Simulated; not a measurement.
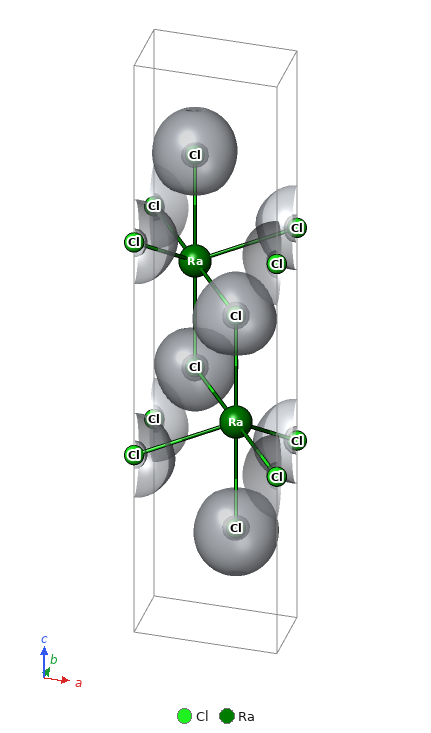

Figure. RaCl3 (slab). Isosurface of the ELF at 0.7 (grey), seen at an oblique angle. Only the valence region is drawn (cores and ρ < 0.01 e/Å³ removed). Sticks mark near contacts.

Built by placing these elements on a known structure type; not relaxed (largest force 0.4 eV/Å).

Theory: DFT PBEsol, scalar-relativistic, plane waves, PAW.

Core electrons are frozen (PAW), and the valence fields are smoothed inside the atomic spheres.

Question: Identify the bonds, lone pairs and shells in this picture.

Answer: At this value the surface marks out six regions wrapped around Cl (the valence shell of each), counted in one cell of 8 atoms. Counts are for one cell; the picture repeats the cell along the surface.

Values along some short contacts:
Ra–Cl (3.21 Å): the ELF is about 0.10 at the midpoint: no localised pair shows between them.

Cost: the PBEsol single point behind this (8 atoms in its input) took 33 s of wall time on 2 threads of Arm Neoverse V1, with a peak memory of 2 GiB. The host was shared, and the program was a development build.
